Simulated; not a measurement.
# WS2: the cell at several levels of theory, part 2 of 2

The system is a WS2 bilayer, stacking AA', a generated structure that needn't be the ground state.

Plane waves.

## Step 3: r2SCAN+rVV10: cell and atoms

Start: the result of step 2.

The input, input.yaml:

```yaml
crystal:
  lattice:
    - [3.1569563806, 0.0, 0.0]
    - [-1.5784781903, 2.7340044242, 0.0]
    - [0.0, 0.0, 43.9001414432]
  atoms:
    - { symbol: W, position: [0.3333333333, 0.6666666667, 0.2496105798] }
    - { symbol: S, position: [0.6666666667, 0.3333333333, 0.2854770144] }
    - { symbol: S, position: [0.6666666667, 0.3333333333, 0.2137009431] }
    - { symbol: W, position: [0.6666666667, 0.3333333333, 0.3882005771] }
    - { symbol: S, position: [0.3333333333, 0.6666666667, 0.4241102138] }
    - { symbol: S, position: [0.3333333333, 0.6666666667, 0.3523341425] }
  periodic: [true, true, false]
kpoints:
  mp_grid: { grid: [12, 12, 1] }
hamiltonian:
  xc: r2scan
  dispersion: rvv10
scf:
  occupations: { method: fermi_dirac, width: 0.02 }
relax:
  f_tol: 0.005
  cell: {}
```

On the command line:

```
$ dft run input.yaml --threads 4 --pin off --max-ram 5529MiB --backend cpu --events-out ev --progress --plain --runs-dir out
```

Standard output, shortened:

```text
Warning: RAYON_NUM_THREADS=4 ignored (pool sized by the plan → 4); use --threads N
[...]
Pseudopotentials: kind: paw
Pseudopotential: W, paw, valence charge 14, recommended cutoff 500 eV (meta_gga), W.paw
Pseudopotential: S, paw, valence charge 6, recommended cutoff 500 eV (meta_gga), S.paw
Functional definition: r2SCAN+rVV10
[...]
Crystal: 6 atoms, lattice volume = 378.908 Å³
Basis set: ecut = 500 eV, 9545 PW (Γ), exchange–correlation on 108×108×1440 points (64 copies of the dense FFT grid, shifted against one another)
Bands: 32, of which v1, the nominal top of the filled ones, is band 26 counted from 1 (25 counted from 0)
Symmetry: 12 space group operations
Space group: P-3m1 (ITA 164), of the structure as read, at distance tolerance 7.2e-5 Å
k-points: 19 of 144
[...]
rVV10 density: all electrons in the spheres
[...]
        0.000000       0.000000      -0.000000
  P = ½ c Tr σ = -0.0031 N/m
--- Relaxed structure (5 steps of the walk, 4 accepted, 1 SCFs on fresh bases) ---
  F+E_penalty+E_count = -24415.28663953 eV   max|allowed force component| = 7.436e-4 eV/Å   (the final SCF, on the basis selected at the relaxed cell)
  cell:  # Å, volume = 381.9758 Å³
    - [3.1697107508762814, 0.0, 2.4110400731769067e-81]
    - [-1.5848553754381407, 2.745050032907508, 1.7407668913038509e-81]
    - [3.352754598982688e-80, 4.730877964970684e-80, 43.9001414432]
  atoms:
    - { symbol: W, position: [0.33333333333333326, 0.6666666666666665, 0.24760465685288346] }
    - { symbol: S, position: [0.6666666666666666, 0.33333333333333326, 0.2832072723695243] }
    - { symbol: S, position: [0.6666666666666666, 0.33333333333333326, 0.21201583904359253] }
    - { symbol: W, position: [0.6666666666666666, 0.33333333333333326, 0.3902065000471166] }
    - { symbol: S, position: [0.33333333333333326, 0.6666666666666665, 0.4257953178564075] }
    - { symbol: S, position: [0.33333333333333326, 0.6666666666666665, 0.35460388453047575] }
```

Run time: 84 s. Hardware: 4 threads of Arm Neoverse V2, shared host; peak memory 2 GiB.

The steps:

```
step  energy change (meV/atom)  largest force (eV/Å)  area (Å²/atom)
   1                       0.0                0.2455           1.439
  2*                       1.6                0.3549           1.471
   3                      -2.7                0.0201           1.451
   4                      -2.7                0.0136           1.450
   5                      -2.7                0.0007           1.450
   6                      -2.8                0.0007           1.450
```

A star marks a trial step that the optimiser took back.

The table lists every geometry solved, with passes on a fresh basis, whose energies don't compare exactly with the rows above.

|  | before | after | change |
| --- | --- | --- | --- |
| a (Å) | 3.157 | 3.170 | +0.40 % |
| area (Å²/atom) | 1.439 | 1.450 | +0.81 % |
| shortest distance (Å) | 2.409 | 2.406 | -0.10 % |
| thickness (Å) | 9.237 | 9.385 | +0.148 Å |

## Step 4: Relaxing with PBE-D4

input.yaml: that of step 3 with these lines changed.

```diff
@@ -16,4 +16,4 @@
 hamiltonian:
-  xc: r2scan
-  dispersion: rvv10
+  xc: pbe
+  dispersion: d4
 scf:
```

On the command line:

```
$ dft run input.yaml --threads 4 --pin off --max-ram 5529MiB --backend cpu --events-out ev --progress --plain --runs-dir out
```

Standard output, shortened:

```text
Warning: RAYON_NUM_THREADS=4 ignored (pool sized by the plan → 4); use --threads N
[...]
[... 4 set-up lines as earlier in the session ...]
[...]
Crystal: 6 atoms, lattice volume = 378.908 Å³
Basis set: ecut = 420 eV, 7299 PW (Γ), exchange–correlation on 48×48×600 points (8 copies of the dense FFT grid, shifted against one another)
Bands: 32, of which v1, the nominal top of the filled ones, is band 26 counted from 1 (25 counted from 0)
[... 2 set-up lines as earlier in the session ...]
k-points: 19 of 144
[...]
SCF iter   1: F=—  HF=-24385.152555 eV  |F-HF|=—  |Δ(HF+E_count)|=         —  Δρ=2.93e-3  dr2=4.11e-2  ethr=1.77e-3  ⟨swp⟩=14.2  Hψ=4640  notcnv=0
[...]
        0.000000       0.000000       0.000000
  P = ½ c Tr σ = 0.0151 N/m
--- Relaxed structure (3 steps of the walk, 2 accepted, 1 SCFs on fresh bases) ---
  F+E_penalty+E_count = -24385.16426541 eV   max|allowed force component| = 2.427e-3 eV/Å   (the final SCF, on the basis selected at the relaxed cell)
  cell:  # Å, volume = 378.7642 Å³
    - [3.156357614919502, 0.0, -1.5607803146529146e-82]
    - [-1.578178807459751, 2.733485877948749, -2.1409045947315453e-83]
    - [-2.17039668322852e-81, -1.5968459799580359e-81, 43.9001414432]
  atoms:
    - { symbol: W, position: [0.33333333333333326, 0.6666666666666665, 0.24937455782588283] }
    - { symbol: S, position: [0.6666666666666666, 0.33333333333333326, 0.2852427549969657] }
    - { symbol: S, position: [0.6666666666666666, 0.33333333333333326, 0.21346784956380416] }
    - { symbol: W, position: [0.6666666666666666, 0.33333333333333326, 0.38843659907411715] }
    - { symbol: S, position: [0.33333333333333326, 0.6666666666666665, 0.4243433073361959] }
    - { symbol: S, position: [0.33333333333333326, 0.6666666666666665, 0.3525684019030343] }
```

Run time: 15 s. Hardware: 4 threads of Arm Neoverse V2, shared host; peak memory 0.8 GiB.

Ionic steps:

```
step  energy change (meV/atom)  largest force (eV/Å)  area (Å²/atom)
   1                       0.0                0.0136           1.439
  2*                       0.1                0.0323           1.438
   3                       0.0                0.0024           1.438
   4                       0.0                0.0024           1.438
```

A star marks a trial step that the optimiser took back.

The table lists every geometry solved, with passes on a fresh basis, whose energies don't compare exactly with the rows above.

```
                       before  after    change
                a (Å)   3.157  3.156   -0.02 %
       area (Å²/atom)   1.439  1.438   -0.04 %
shortest distance (Å)   2.409  2.408   -0.01 %
        thickness (Å)   9.237  9.257  +0.020 Å
```

## Step 5: All levels compared

The summary covers parts 1 to 2.

| level | a (Å) | area (Å²/atom) | SCF geometries |
| --- | --- | --- | --- |
| PBE-D3(BJ) | 3.157 | 1.439 | 9 |
| r2SCAN+rVV10 | 3.170 | 1.450 | 6 |
| PBE-D4 | 3.156 | 1.438 | 4 |

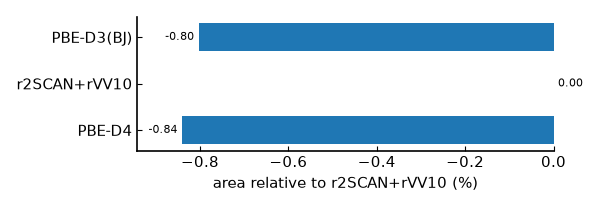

Relaxed area of each level against r2SCAN+rVV10.

**Reading.** The first relaxation changed the area by -23.2 % from the start. The area spreads over 0.8 % between the levels.
